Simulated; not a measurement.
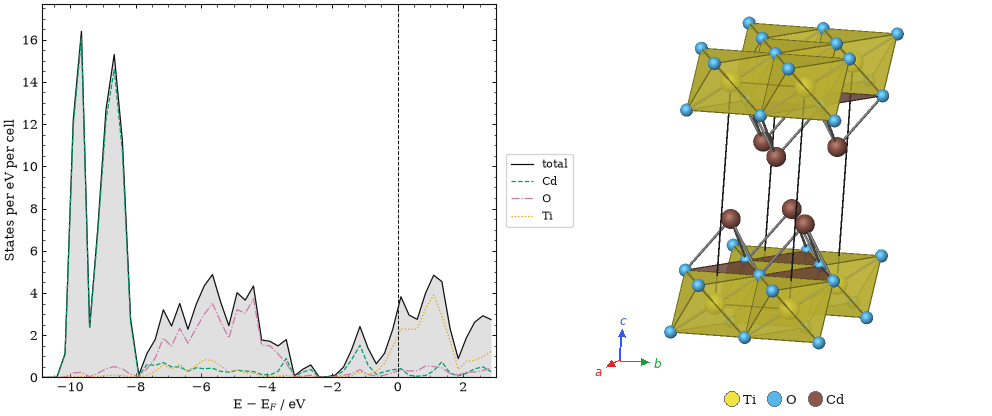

Density of states of TiCd$_{2}$O$_{2}$, space group C2/m, 5 atoms in the cell, beside the structure. Level of theory: DFT with PBE, PAW plane waves, spin-orbit coupling, 7×7×7 k mesh, 420 eV cutoff, Gaussian smearing of 0.052 eV. Energies are counted from the Fermi level. The partial curves are projected on Löwdin-orthogonalised atomic shells.

It is a metal. The density of states at the Fermi level isn't well fixed here: it changes fast, and within 0.3 eV it runs from 1.6 to 3.8 per eV and cell. By projected weight, the states within 0.3 eV of the Fermi level are Ti (75 %) and Cd (15 %); the projections cover about 85 % of the total there.

The run is magnetic, with a net spin moment of 0.4 μB a cell, so time reversal doesn't pair the spinor levels. The structure was built from a prototype or by substitution, so it need not be a known phase. The atoms aren't at rest in this cell (largest force 0.9 eV/Å), so the relaxed material can differ. The cell is at 8 GPa in this functional.

The run behind this (5 atoms in its input) took 5.2 min of wall time on 2 threads (processor not recorded). The program was a development build.
